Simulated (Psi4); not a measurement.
Si2: single-point calculation

Si2 (disilicon), multiplicity 3, computed with OMP3/def2-SVPD, UHF, DKH2 (Psi4 1.11).

The geometry comes from this level: GFN2-xTB.

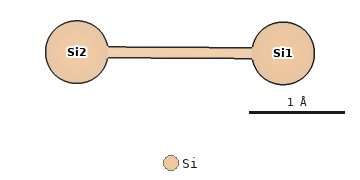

The input geometry (ball-and-stick view, seen on its broad side; atoms are numbered from 1 in the order of the input).

### Input (calc.dat)
```
memory 1600 mb

molecule molecule1 {
  0 3
  Si
  Si 1 2.17421
  no_reorient
  no_com
}

set globals {
  basis        def2-SVPD
  reference    uhf
  mp_type      df
  scf_type     df
  relativistic dkh
  dkh_order    2
}

e, wfn = energy("omp3", return_wfn=True)
```

Run on 1 thread of INTEL XEON PLATINUM @ 2.30GHz (Emerald Rapids), 24 GiB of memory available, shared host.

Run as:
```bash
psi4 -i calc.dat -o calc.out -n 1
```

### The program's output
```
Psi4 1.11 release

Relativistic analytic gradients are not implemented yet, re-routing to finite differences.
    For method 'OMP3', SCF Algorithm Type (re)set to DISK_DF.

   => Loading Basis Set <=

    Name: DEF2-SVPD
    Role: ORBITAL
    Keyword: BASIS

         ---------------------------------------------------------
                                   SCF
                              UHF Reference
                        1 Threads,   1525 MiB Core
         ---------------------------------------------------------

  ==> Geometry <==

    Molecular point group: d2h
    Full point group: D_inf_h

    Geometry (in Angstrom), charge = 0, multiplicity = 3:

       Center              X                  Y                   Z               Mass
    ------------   -----------------  -----------------  -----------------  -----------------
         SI           0.000000000000     0.000000000000    -1.087105000000    27.976926534650
         SI           0.000000000000     0.000000000000     1.087105000000    27.976926534650

  Running in d2h symmetry.

  Rotational constants: A = ************  B =      0.25493  C =      0.25493 [cm^-1]
  Rotational constants: A = ************  B =   7642.65429  C =   7642.65429 [MHz]
  Nuclear repulsion =   47.704100933819646

  Charge       = 0
  Multiplicity = 3
  Electrons    = 28
  Nalpha       = 15
  Nbeta        = 13

  ==> Algorithm <==

  SCF Algorithm Type is DISK_DF.
  DIIS enabled.
  MOM disabled.
  Fractional occupation disabled.
  Guess Type is SAD.
  Energy threshold   = 1.00e-08
  Density threshold  = 1.00e-08
  Integral threshold = 1.00e-12

  ==> Primary Basis <==

  Basis Set: DEF2-SVPD
    Blend: DEF2-SVPD
    Number of shells: 20
    Number of basis functions: 48
    Number of Cartesian functions: 52
    Spherical Harmonics?: true
    Max angular momentum: 2

   => Loading Basis Set <=

    Name: (DEF2-SVPD AUX)
    Role: JKFIT
    Keyword: DF_BASIS_SCF

   => Loading Basis Set <=

    Name: (DEF2-SVPD AUX)
    Role: DECON
    Keyword: BASIS_RELATIVISTIC

  ==> Integral Setup <==

  ==> DiskDFJK: Density-Fitted J/K Matrices <==

    J tasked:                  Yes
    K tasked:                  Yes
    wK tasked:                  No
    Integrals threads:           1
    Memory [MiB]:             1144
    Algorithm:                Core
    Integral Cache:           SAVE
    Schwarz Cutoff:          1E-12
    Fitting Condition:       1E-10

   => Auxiliary Basis Set <=

  Basis Set: (DEF2-SVPD AUX)
    Blend: DEF2-UNIVERSAL-JKFIT
    Number of shells: 76
    Number of basis functions: 256
    Number of Cartesian functions: 310
    Spherical Harmonics?: true
    Max angular momentum: 4

    Computing 2-order Douglas-Kroll-Hess integrals.
    Adding Douglas-Kroll-Hess corrections to the potential integrals.
  Minimum eigenvalue in the overlap matrix is 2.8735592326E-03.
  Reciprocal condition number of the overlap matrix is 7.1648966160E-04.
    Using symmetric orthogonalization.

  ==> Pre-Iterations <==

  SCF Guess: Superposition of Atomic Densities via on-the-fly atomic UHF (no occupation information).

   -------------------------
    Irrep   Nso     Nmo
   -------------------------
     Ag        12      12
     B1g        2       2
     B2g        5       5
     B3g        5       5
     Au         2       2
     B1u       12      12
     B2u        5       5
     B3u        5       5
   -------------------------
    Total      48      48
   -------------------------

  ==> Iterations <==

                           Total Energy        Delta E     RMS |[F,P]|

   @DF-UHF iter SAD:  -577.85215570164019   -5.77852e+02   0.00000e+00
   @DF-UHF iter   1:  -578.60522986468379   -7.53074e-01   5.48209e-03 ADIIS/DIIS
   @DF-UHF iter   2:  -578.62282689311201   -1.75970e-02   2.05762e-03 ADIIS/DIIS
   @DF-UHF iter   3:  -578.62610335499710   -3.27646e-03   9.22684e-04 ADIIS/DIIS
   @DF-UHF iter   4:  -578.62697152143221   -8.68166e-04   2.55046e-04 ADIIS/DIIS
   @DF-UHF iter   5:  -578.62703700459986   -6.54832e-05   7.29296e-05 DIIS
   @DF-UHF iter   6:  -578.62704426241942   -7.25782e-06   2.63490e-05 DIIS
   @DF-UHF iter   7:  -578.62704524755577   -9.85136e-07   5.00233e-06 DIIS
   @DF-UHF iter   8:  -578.62704527748497   -2.99292e-08   1.17430e-06 DIIS
   @DF-UHF iter   9:  -578.62704527895130   -1.46633e-09   2.63830e-07 DIIS
   @DF-UHF iter  10:  -578.62704527902304   -7.17364e-11   5.43264e-08 DIIS
   @DF-UHF iter  11:  -578.62704527902599   -2.95586e-12   1.10952e-08 DIIS
   @DF-UHF iter  12:  -578.62704527902599    0.00000e+00   1.81052e-09 DIIS
  Energy and wave function converged.

  ==> Post-Iterations <==

   @Spin Contamination Metric:   2.403869309E-02
   @S^2 Expected:                2.000000000E+00
   @S^2 Observed:                2.024038693E+00
   @S   Expected:                1.000000000E+00
   @S   Observed:                1.000000000E+00

    Orbital Energies [Eh]
    ---------------------

    Alpha Occupied:

       1B1u  -68.971588     1Ag   -68.971508     2Ag    -6.189536
       2B1u   -6.189158     3Ag    -4.276090     3B1u   -4.274566
       1B3u   -4.272319     1B2g   -4.272171     1B2u   -4.265810
       1B3g   -4.265664     4Ag    -0.740834     4B1u   -0.509680
       5Ag    -0.352577     2B3u   -0.317137     2B2u   -0.282726

    Alpha Virtual:

       2B2g    0.014031     2B3g    0.035621     6Ag     0.088329
       5B1u    0.099786     7Ag     0.164613     1B1g    0.167406
       8Ag     0.179014     6B1u    0.179631     3B3u    0.206142
       3B2u    0.219879     3B2g    0.255710     1Au     0.260675
       7B1u    0.261329     3B3g    0.268211     8B1u    0.327720
       9Ag     0.476630     4B3u    0.540976     9B1u    0.555703
       4B2u    0.566957    10Ag     0.599722     5B3u    0.649291
       5B2u    0.667713     2B1g    0.734490    11Ag     0.734769
       4B2g    0.757986     4B3g    0.778632     2Au     0.802899
      10B1u    0.803333    12Ag     0.856152    11B1u    0.876225
       5B2g    0.891537     5B3g    0.915824    12B1u    1.240317

    Beta Occupied:

       1B1u  -68.966695     1Ag   -68.966613     2Ag    -6.183993
       2B1u   -6.183786     1B2u   -4.263422     1B3g   -4.263313
       1B3u   -4.259952     1B2g   -4.259865     3Ag    -4.257667
       3B1u   -4.256326     4Ag    -0.623782     4B1u   -0.403290
       2B2u   -0.267618

    Beta Virtual:

       5Ag    -0.021359     2B3u   -0.003589     2B3g    0.051814
       2B2g    0.088695     6Ag     0.107201     5B1u    0.109591
       1B1g    0.189165     7Ag     0.189276     8Ag     0.206935
       6B1u    0.212586     3B2u    0.242863     3B3u    0.246969
       1Au     0.270533     7B1u    0.270591     3B3g    0.270765
       3B2g    0.279321     8B1u    0.366680     9Ag     0.509563
       4B2u    0.576089     9B1u    0.577938     4B3u    0.591309
      10Ag     0.646387     5B2u    0.704260     5B3u    0.709980
       2B1g    0.761202    11Ag     0.761706     4B3g    0.785245
       4B2g    0.785803     2Au     0.824364    10B1u    0.824416
      12Ag     0.897097    11B1u    0.911852     5B2g    0.942300
       5B3g    0.943114    12B1u    1.276519

    Final Occupation by Irrep:
             Ag   B1g   B2g   B3g    Au   B1u   B2u   B3u
    DOCC [     4,    0,    1,    1,    0,    4,    2,    1 ]
    SOCC [     1,    0,    0,    0,    0,    0,    0,    1 ]
    NA   [     5,    0,    1,    1,    0,    4,    2,    2 ]
    NB   [     4,    0,    1,    1,    0,    4,    2,    1 ]

  @DF-UHF Final Energy:  -578.62704527902599

   => Energetics <=

    Nuclear Repulsion Energy =             47.7041009338196460
    One-Electron Energy =                -897.3546039407149237
    Two-Electron Energy =                 271.0234577278692996
    Total Energy =                       -578.6270452790259924

  UHF NO Occupations:
  HONO-2 :    4B1u 1.9909168
  HONO-1 :    5 Ag 1.0000000
  HONO-0 :    2B3u 1.0000000
  LUNO+0 :    5B1u 0.0090832
  LUNO+1 :    6 Ag 0.0029512
  LUNO+2 :    3B2u 0.0000286
  LUNO+3 :    6B1u 0.0000009

Computation Completed

Properties will be evaluated at   0.000000,   0.000000,   0.000000 [a0]

Properties computed using the SCF density matrix

 Multipole Moments:

 ------------------------------------------------------------------------------------
     Multipole            Electronic (a.u.)      Nuclear  (a.u.)        Total (a.u.)
 ------------------------------------------------------------------------------------

 L = 1.  Multiply by 2.5417464519 to convert [e a0] to [Debye]
 Dipole X            :          0.0000000            0.0000000            0.0000000
 Dipole Y            :          0.0000000            0.0000000            0.0000000
 Dipole Z            :          0.0000000            0.0000000            0.0000000
 Magnitude           :                                                    0.0000000

 ------------------------------------------------------------------------------------

	total time  =          1 seconds =       0.02 minutes

  A requested method does not make use of molecular symmetry: further calculations in C1 point group.

  Constructing Basis Sets for DFOCC...

   => Loading Basis Set <=

    Name: (DEF2-SVPD AUX)
    Role: JKFIT
    Keyword: DF_BASIS_SCF

   => Loading Basis Set <=

    Name: (DEF2-SVPD AUX)
    Role: RIFIT
    Keyword: DF_BASIS_CC

  Module DFOCC Options:
  ----------------------------------------------------------------------------
  ACTIVE                        => (empty)
  BASIS_RELATIVISTIC            => (empty)
  BENCH                         => (empty)
  CC_DIIS_MAX_VECS              => (empty)
  CC_DIIS_MIN_VECS              => (empty)
  CC_LAMBDA                     => (empty)
  CC_MAXITER                    => (empty)
  CC_TYPE                       => (empty)
  CHOLESKY                      => FALSE           !
  CHOLESKY_TOLERANCE            => (empty)
  CI_TYPE                       => (empty)
  COMPUT_S2                     => (empty)
  CUBEPROP_BASIS_FUNCTIONS      => (empty)
  CUBEPROP_FILEPATH             => (empty)
  CUBEPROP_ISOCONTOUR_THRESHOLD => (empty)
  CUBEPROP_ORBITALS             => (empty)
  CUBEPROP_TASKS                => (empty)
  CUBIC_BASIS_TOLERANCE         => (empty)
  CUBIC_BLOCK_MAX_POINTS        => (empty)
  CUBIC_GRID_OVERAGE            => (empty)
  CUBIC_GRID_SPACING            => (empty)
  CUTOFF                        => (empty)
  DDX                           => (empty)
  DEBUG                         => (empty)
  DERTYPE                       => (empty)
  DF_BASIS_CC                   => (empty)
  DIE_IF_NOT_CONVERGED          => (empty)
  DKH_ORDER                     => 2               !
  DOCC                          => (empty)
  DO_DIIS                       => (empty)
  DO_LEVEL_SHIFT                => (empty)
  DO_SCS                        => FALSE           !
  DO_SOS                        => FALSE           !
  E3_SCALE                      => (empty)
  EKT_IP                        => (empty)
  EXTERNAL_POTENTIAL_SYMMETRY   => (empty)
  E_CONVERGENCE                 => 1e-06           !
  FREEZE_CORE                   => (empty)
  FREEZE_CORE_POLICY            => (empty)
  FROZEN_DOCC                   => (empty)
  FROZEN_UOCC                   => (empty)
  HESS_TYPE                     => (empty)
  INTEGRAL_CUTOFF               => (empty)
  INTEGRAL_PACKAGE              => (empty)
  LEVEL_SHIFT                   => (empty)
  LINEQ_SOLVER                  => (empty)
  LITERAL_CFOUR                 => (empty)
  LS_THC_BASIS_TOLERANCE        => (empty)
  LS_THC_DF                     => (empty)
  LS_THC_PRUNING_SCHEME         => (empty)
  LS_THC_RADIAL_POINTS          => (empty)
  LS_THC_SPHERICAL_POINTS       => (empty)
  LS_THC_S_EPSILON              => (empty)
  LS_THC_WEIGHTS_TOLERANCE      => (empty)
  MAT_NUM_COLUMN_PRINT          => (empty)
  MAX_MOGRAD_CONVERGENCE        => (empty)
  MAX_RADIAL_MOMENT             => (empty)
  MBIS_D_CONVERGENCE            => (empty)
  MBIS_MAXITER                  => (empty)
  MBIS_PRUNING_SCHEME           => (empty)
  MBIS_RADIAL_POINTS            => (empty)
  MBIS_SPHERICAL_POINTS         => (empty)
  MOLDEN_WITH_VIRTUAL           => (empty)
  MOLDEN_WRITE                  => (empty)
  MO_DIIS_NUM_VECS              => (empty)
  MO_MAXITER                    => (empty)
  MO_STEP_MAX                   => (empty)
  MP2_AMP_TYPE                  => (empty)
  MP2_OS_SCALE                  => (empty)
  MP2_SOS_SCALE                 => (empty)
  MP2_SOS_SCALE2                => (empty)
  MP2_SS_SCALE                  => (empty)
  MP2_TYPE                      => (empty)
  MP_TYPE                       => DF              !
  NAT_ORBS                      => FALSE           !
  NUM_FROZEN_DOCC               => (empty)
  NUM_FROZEN_UOCC               => (empty)
  NUM_GPUS                      => (empty)
  OCC_ORBS_PRINT                => (empty)
  OEPROP                        => (empty)
  OO_SCALE                      => (empty)
  OPT_METHOD                    => (empty)
  ORBITAL_OPTIMIZER_PACKAGE     => (empty)
  ORB_OPT                       => TRUE            !
  ORB_RESP_SOLVER               => (empty)
  ORTH_TYPE                     => (empty)
  PARENT_SYMMETRY               => (empty)
  PCG_BETA_TYPE                 => (empty)
  PCG_CONVERGENCE               => (empty)
  PCG_MAXITER                   => (empty)
  PCM                           => (empty)
  PE                            => (empty)
  PPL_TYPE                      => (empty)
  PRINT                         => (empty)
  PRINT_NOONS                   => (empty)
  PROPERTIES                    => (empty)
  PROPERTIES_ORIGIN             => (empty)
  PUREAM                        => (empty)
  QCHF                          => (empty)
  QC_MODULE                     => (empty)
  RAS1                          => (empty)
  RAS2                          => (empty)
  RAS3                          => (empty)
  RAS4                          => (empty)
  READ_SCF_3INDEX               => (empty)
  REGULARIZATION                => (empty)
  REG_PARAM                     => (empty)
  RELATIVISTIC                  => DKH             !
  REMP_A                        => (empty)
  RESTRICTED_DOCC               => (empty)
  RESTRICTED_UOCC               => (empty)
  RMS_MOGRAD_CONVERGENCE        => (empty)
  R_CONVERGENCE                 => (empty)
  SCF_TYPE                      => DISK_DF         !
  SCREENING                     => (empty)
  SCS_TYPE                      => (empty)
  SOCC                          => (empty)
  SOS_TYPE                      => (empty)
  TRIPLES_IABC_TYPE             => (empty)
  WFN                           => (empty)
  WFN_TYPE                      => DF-OMP3         !
  WRITER_FILE_LABEL             => (empty)
  ZORA_BASIS_TOLERANCE          => (empty)
  ZORA_NR_DEBUG                 => (empty)
  ZORA_PRUNING_SCHEME           => (empty)
  ZORA_RADIAL_POINTS            => (empty)
  ZORA_SPHERICAL_POINTS         => (empty)

	Warning: cc_lambda option is changed to TRUE
	For this residual convergence, default PCG convergence is:     1.00e-07
	For this energy convergence, default RMS orbital gradient is:     3.16e-07
	For this energy convergence, default MAX orbital gradient is:     2.00e-06

 ==============================================================================
 ==============================================================================
 ==============================================================================

                     DF-OMP3 (DF-OO-MP3)

 ==============================================================================
 ==============================================================================
 ==============================================================================

	MO Hessian type is changed to 'APPROX_DIAG'
	MO spaces...

	 FC   AOCC   BOCC  AVIR   BVIR   FV
	------------------------------------------
	  0    15    13    33     35     0
	Reading DF integrals from disk ...
	Number of basis functions in the DF-HF basis: 256
	Number of basis functions in the DF-CC basis: 156

	Total memory requirement for DF+CC int:      9.63 MB

	Computing DF-MP2 energy using SCF MOs (Canonical DF-MP2)...
	=======================================================================
	Nuclear Repulsion Energy (a.u.)    :    47.70410093381965
	DF-HF Energy (a.u.)                :  -578.62704527902599
	REF Energy (a.u.)                  :  -578.62704527902599
	Alpha-Alpha Contribution (a.u.)    :    -0.02998405088728
	Alpha-Beta Contribution (a.u.)     :    -0.12763680131399
	Beta-Beta Contribution (a.u.)      :    -0.01229076796761
	Scaled_SS Correlation Energy (a.u.):    -0.01409160628497
	Scaled_OS Correlation Energy (a.u.):    -0.15316416157679
	DF-SCS-MP2 Total Energy (a.u.)     :  -578.79430104688777
	DF-SOS-MP2 Total Energy (a.u.)     :  -578.79297312073413
	DF-SCS(N)-MP2 Total Energy (a.u.)  :  -578.70144896021054
	DF-MP2 Correlation Energy (a.u.)   :    -0.16991162016889
	DF-MP2 Total Energy (a.u.)         :  -578.79695689919492
	=======================================================================

	Computing DF-MP3 energy using SCF MOs (Canonical DF-MP3)...
	=======================================================================
	Nuclear Repulsion Energy (a.u.)    :    47.70410093381965
	SCF Energy (a.u.)                  :  -578.62704527902599
	REF Energy (a.u.)                  :  -578.62704527902599
	Alpha-Alpha Contribution (a.u.)    :    -0.03058783770314
	Alpha-Beta Contribution (a.u.)     :    -0.15080440902447
	Beta-Beta Contribution (a.u.)      :    -0.01195460788598
	3rd Order Energy (a.u.)            :    -0.02343523444461
	DF-MP2.5 Correlation Energy (a.u.) :    -0.18162923739123
	DF-MP2.5 Total Energy (a.u.)       :  -578.80867451641723
	DF-MP3 Correlation Energy (a.u.)   :    -0.19334685461359
	DF-MP3 Total Energy (a.u.)         :  -578.82039213363953
	=======================================================================
WWWW -0.030588 -0.150804 -0.011955

	Number of alpha independent-pairs:495
	Number of beta independent-pairs :455

 ==============================================================================
 ================ Performing DF-OMP3 iterations... ============================
 ==============================================================================
	            Minimizing DF-MP3-L Functional
	            ------------------------------
 Iter       E_total           DE           RMS MO Grad      MAX MO Grad      RMS T2
 ----    ---------------    ----------     -----------      -----------     ----------
	successfully fired up coupled DIIS...
   1     -578.8233862124     -2.99e-03       1.08e-03         1.23e-02        1.41e-05
   2     -578.8238081050     -4.22e-04       4.77e-04         7.19e-03        5.71e-06
   3     -578.8239330690     -1.25e-04       1.27e-04         2.32e-03        2.74e-06
   4     -578.8239394972     -6.43e-06       3.88e-05         7.57e-04        6.08e-07
   5     -578.8239403656     -8.68e-07       1.69e-05         3.07e-04        1.62e-07
   6     -578.8239405354     -1.70e-07       3.41e-06         4.13e-05        8.30e-08
   7     -578.8239405434     -8.06e-09       9.30e-07         1.24e-05        1.66e-08
   8     -578.8239405437     -2.49e-10       7.16e-08         8.72e-07        2.75e-09

 ==============================================================================
 ======================== DF-OMP3 ITERATIONS ARE CONVERGED ====================
 ==============================================================================

	Computing DF-MP3 energy using optimized MOs...
	=======================================================================
	Nuclear Repulsion Energy (a.u.)    :    47.70410093381965
	SCF Energy (a.u.)                  :  -578.62704527902599
	REF Energy (a.u.)                  :  -578.62335239979541
	Alpha-Alpha Contribution (a.u.)    :    -0.03169661854797
	Alpha-Beta Contribution (a.u.)     :    -0.15651899206330
	Beta-Beta Contribution (a.u.)      :    -0.01237253332667
	3rd Order Energy (a.u.)            :    -0.02698364453840
	DF-MP2.5 Correlation Energy (a.u.) :    -0.18340344243813
	DF-MP2.5 Total Energy (a.u.)       :  -578.81044872146413
	DF-MP3 Correlation Energy (a.u.)   :    -0.20058814393794
	DF-MP3 Total Energy (a.u.)         :  -578.82394054373333
	=======================================================================

	=======================================================================
	================ DF-OMP3 FINAL RESULTS ================================
	=======================================================================
	Nuclear Repulsion Energy (a.u.)    :    47.70410093381965
	DF-HF Energy (a.u.)                :  -578.62704527902599
	REF Energy (a.u.)                  :  -578.62335239979541
	DF-OMP3 Correlation Energy (a.u.)  :    -0.19689526463719
	Edfomp3 - Eref (a.u.)              :    -0.20058814386778
	DF-OMP3 Total Energy (a.u.)        :  -578.82394054366318
	=======================================================================

	total time  =          3 seconds =       0.05 minutes

    Psi4 run time: 0:00:04.02
```

### Summary

```tsv
quantity	value
outcome	converged
total energy	−578.823941 hartree
SCF energy	−578.627045 hartree
MP2 energy	−578.796957 hartree
correlation energy	−0.196895 hartree
basis functions	48
⟨S²⟩	2.024
wall time	4.8 s
peak memory	0.24 GiB
```
